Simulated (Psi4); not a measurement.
# GaGeH5 (SMILES [GaH2][GeH3]) at TPSS/def2-SVPD

Aim: the energy change on altering one bond length of GaGeH5 at TPSS/def2-SVPD, from 2 runs. 

The calculation is run with Psi4 1.11.

## 1. The structure to begin with

GaGeH5: 7 atoms, total charge 0, spin state singlet. As SMILES, `[GaH2][GeH3]`. The shape is that of a PBE0-D4/def2-TZVP optimisation.

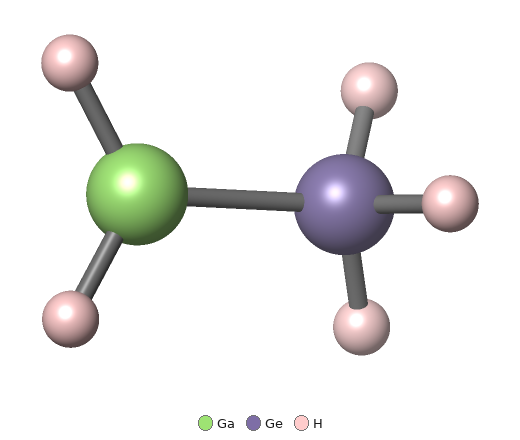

The structure, seen from a chosen angle (gallium green, germanium purple, hydrogen pink).

## 2. A single-point energy at TPSS/def2-SVPD

Contents of calc.py:

```python
import psi4

psi4.set_memory('1600 MB')
psi4.set_num_threads(1)
psi4.core.set_output_file('gageh5.out', False)

mol = psi4.geometry("""
0 1
Ga    -0.366500    -1.359600     0.111400
Ge     0.277800     0.987900    -0.107400
H      0.529900    -2.354300     0.935000
H     -1.693000    -1.891700    -0.542800
H     -0.307500     1.657300    -1.364600
H     -0.246100     1.779800     1.109100
H      1.805500     1.180600    -0.140600
units angstrom
symmetry c1
""")

psi4.set_options({
    'basis': 'def2-SVPD',
    'reference': 'rks',
    'puream': True,
    'e_convergence': 1e-09,
    'd_convergence': 1e-08,
    'scf_type': 'pk',
    'dft_radial_points': 99,
    'dft_spherical_points': 590,
})

result, w = psi4.energy('TPSS', return_wfn=True)
print(f'TPSS energy: {result:.10f} Eh')
```

Run with:

```sh
python calc.py
```

gageh5.out:

```text
[...]
  Running in c1 symmetry.
[...]
  Nuclear repulsion =  294.590144747563386
[...]
  Multiplicity = 1
[...]
  Nalpha       = 34
  Nbeta        = 34
[...]
    Number of basis functions: 116
[...]
   @RKS iter   1: -4000.93134165907031   -2.80980e+00   3.11969e-02 ADIIS/DIIS
[...]
   @RKS iter  13: -4004.31360501183690   -4.09273e-12   3.32025e-09 DIIS
[...]
    Orbital Energies [Eh]
    ---------------------
    Doubly Occupied:
       1A   -397.669428     2A   -371.549209     3A    -49.272011
       4A    -45.457815     5A    -43.822504     6A    -43.822378
       7A    -43.822277     8A    -40.240690     9A    -40.236514
      10A    -40.236011    11A     -6.021423    12A     -5.333657
      13A     -4.210963    14A     -4.210669    15A     -4.210580
      16A     -3.643304    17A     -3.630747    18A     -3.629455
      19A     -1.086229    20A     -1.085946    21A     -1.084729
      22A     -1.083822    23A     -1.083775    24A     -0.746216
      25A     -0.741749    26A     -0.740502    27A     -0.735410
      28A     -0.733555    29A     -0.509881    30A     -0.404774
      31A     -0.312590    32A     -0.311280    33A     -0.277337
      34A     -0.245519
[...]
  @RKS Final Energy: -4004.31360501183690
   => Energetics <=
    Nuclear Repulsion Energy =            294.5901447475633859
    One-Electron Energy =               -6167.8165020420601650
    Two-Electron Energy =                2024.7559732852639627
    DFT Exchange-Correlation Energy =    -155.8432210026042810
    Empirical Dispersion Energy =           0.0000000000000000
    VV10 Nonlocal Energy =                  0.0000000000000000
    Total Energy =                      -4004.3136050118368985
[...]
 Multipole Moments:
 ------------------------------------------------------------------------------------
     Multipole            Electronic (a.u.)      Nuclear  (a.u.)        Total (a.u.)
 ------------------------------------------------------------------------------------
 L = 1.  Multiply by 2.5417464519 to convert [e a0] to [Debye]
 Dipole X            :          0.4545350           -0.4747123           -0.0201773
 Dipole Y            :          1.4560211           -1.5577713           -0.1017503
 Dipole Z            :         -0.2616845            0.2540521           -0.0076324
 Magnitude           :                                                    0.1040120
[...]
```

The script printed:

```text
TPSS energy: -4004.3136050118 Eh
```

It took 34 s on 1 thread of AMD EPYC 9R45 (Zen 5), shared host; peak memory 0.7 GiB.

## 3. The distorted shape: energy and gradient at TPSS/def2-SVPD

Contents of gageh5_ase.py:

```python
import numpy as np
from ase.calculators.psi4 import Psi4
from ase import Atoms

mol = Atoms(['Ga', 'Ge', 'H', 'H', 'H', 'H', 'H'], positions=[
    [-0.500940, -1.210417, -0.012122],
    [0.143360, 1.137083, -0.230922],
    [0.529900, -2.354300, 0.935000],
    [-1.827440, -1.742517, -0.666322],
    [-0.441940, 1.806483, -1.488122],
    [-0.380540, 1.928983, 0.985578],
    [1.671060, 1.329783, -0.264122],
])
calc = Psi4(atoms=mol, method='tpss', basis='def2-SVPD', memory='1600MB', num_threads=1, charge=0, multiplicity=1, label='psi4-calc')
calc.psi4.set_options({'puream': True, 'e_convergence': 1e-09, 'd_convergence': 1e-08, 'scf_type': 'pk', 'dft_radial_points': 99, 'dft_spherical_points': 590})
mol.calc = calc

forces = mol.get_forces()
print(f'energy: {mol.get_potential_energy():.6f} eV')
print('forces / eV A^-1')
print(np.round(forces, 5))
```

Run with:

```sh
python gageh5_ase.py
```

psi4-calc.dat:

```text
[...]
  Running in c1 symmetry.
[...]
  Nuclear repulsion =  292.952226517797499
[...]
  Multiplicity = 1
[...]
  Nalpha       = 34
  Nbeta        = 34
[...]
    Number of basis functions: 116
[...]
   @RKS iter   1: -4000.87346460495928   -2.83354e+00   3.11827e-02 DIIS/ADIIS
[...]
   @RKS iter  13: -4004.30352079593285   -8.18545e-12   4.33123e-09 DIIS
[...]
    Orbital Energies [Eh]
    ---------------------
    Doubly Occupied:
       1A   -397.673697     2A   -371.554261     3A    -49.276275
       4A    -45.462065     5A    -43.826802     6A    -43.826631
       7A    -43.826521     8A    -40.244853     9A    -40.240909
      10A    -40.240421    11A     -6.025703    12A     -5.338461
      13A     -4.215238    14A     -4.215029    15A     -4.214788
      16A     -3.647844    17A     -3.635660    18A     -3.634430
      19A     -1.090451    20A     -1.090173    21A     -1.089133
      22A     -1.088079    23A     -1.088036    24A     -0.750150
      25A     -0.746266    26A     -0.744981    27A     -0.739142
      28A     -0.737302    29A     -0.513182    30A     -0.397200
      31A     -0.315108    32A     -0.314315    33A     -0.270162
      34A     -0.246379
[...]
  @RKS Final Energy: -4004.30352079593285
   => Energetics <=
    Nuclear Repulsion Energy =            292.9522265177974987
    One-Electron Energy =               -6164.3120370721971994
    Two-Electron Energy =                2022.8617016196749319
    DFT Exchange-Correlation Energy =    -155.8054118612082561
    Empirical Dispersion Energy =           0.0000000000000000
    VV10 Nonlocal Energy =                  0.0000000000000000
    Total Energy =                      -4004.3035207959328545
[...]
 Multipole Moments:
 ------------------------------------------------------------------------------------
     Multipole            Electronic (a.u.)      Nuclear  (a.u.)        Total (a.u.)
 ------------------------------------------------------------------------------------
 L = 1.  Multiply by 2.5417464519 to convert [e a0] to [Debye]
 Dipole X            :          0.2221405           -0.3383896           -0.1162490
 Dipole Y            :          1.7775017           -1.7090435            0.0684581
 Dipole Z            :         -0.4923735            0.3793039           -0.1130696
 Magnitude           :                                                    0.1760258
[...]
  -Total Gradient:
     Atom            X                  Y                   Z
    ------   -----------------  -----------------  -----------------
       1       -0.021445593490     0.023166050636    -0.019501007741
       2       -0.001513243716     0.000223713508    -0.000831848427
       3        0.022528616883    -0.024330164553     0.020489226960
       4        0.000274497008     0.002096308571    -0.000414846006
       5        0.000697223841    -0.000291556970     0.001121646111
       6        0.000484002113    -0.000564901581    -0.000912095425
       7       -0.001023220621    -0.000296955483     0.000050151714
[...]
```

Standard output:

```text
energy: -108962.648863 eV
forces / eV A^-1
[[ 1.10278 -1.19125  1.00278]
 [ 0.07781 -0.0115   0.04278]
 [-1.15847  1.25111 -1.0536 ]
 [-0.01412 -0.1078   0.02133]
 [-0.03585  0.01499 -0.05768]
 [-0.02489  0.02905  0.0469 ]
 [ 0.05262  0.01527 -0.00258]]
```

Run time: 42 s. Hardware: 1 thread of AMD EPYC 9R45 (Zen 5), shared host; peak memory 0.75 GiB.

## 4. Results

At TPSS/def2-SVPD:

```
                                                          quantity           value
                                         first shape: total energy  -4004.31361 Eh
                                        first shape: dipole moment          0.26 D
                                          first shape: HOMO energy        -6.68 eV
                                          first shape: LUMO energy        -2.75 eV
                                        first shape: HOMO–LUMO gap         3.94 eV
                                     distorted shape: total energy  -4004.30352 Eh
                                    distorted shape: dipole moment          0.45 D
                                      distorted shape: HOMO energy        -6.70 eV
                                      distorted shape: LUMO energy        -2.79 eV
                                    distorted shape: HOMO–LUMO gap         3.91 eV
                         distorted shape: largest force on an atom      2.004 eV/Å
energy change with the Ga1–H3 bond stretched from 1.572 to 1.808 Å        0.274 eV
```

In words: With the Ga1–H3 bond stretched from 1.572 to 1.808 Å the energy rises by 0.27 eV (6.3 kcal/mol). The first shape isn't relaxed at this level, so the change isn't measured from a minimum.
